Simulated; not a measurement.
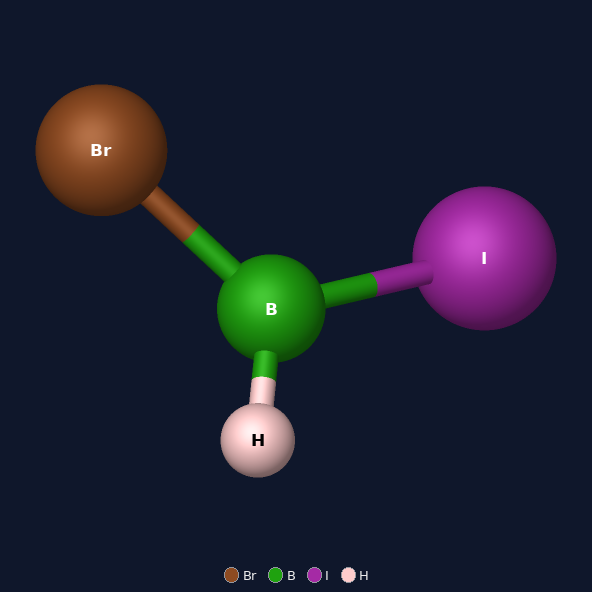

Figure made from data computed with an electronic-structure code.

Rendered structure (ball-and-stick style).

Question: Count the atoms of each element.

Answer: BBrHI, 4 atoms: 1 boron, 1 bromine, 1 hydrogen and 1 iodine.

Question: Name some functional groups or characteristic bonds that it holds.

Answer: Among them: B–H bond.

Question: Count the bonded pairs by element.

Answer: 1 B–Br, 1 B–I, 1 B–H.

Question: Give a SMILES string for it.

Answer: BrBI

Cost: the PBE0-D4/def2-TZVP relaxation behind this (4 atoms in its input) took 25 s on 2 threads of Arm Neoverse V1. The host was shared, and the program was a development build.
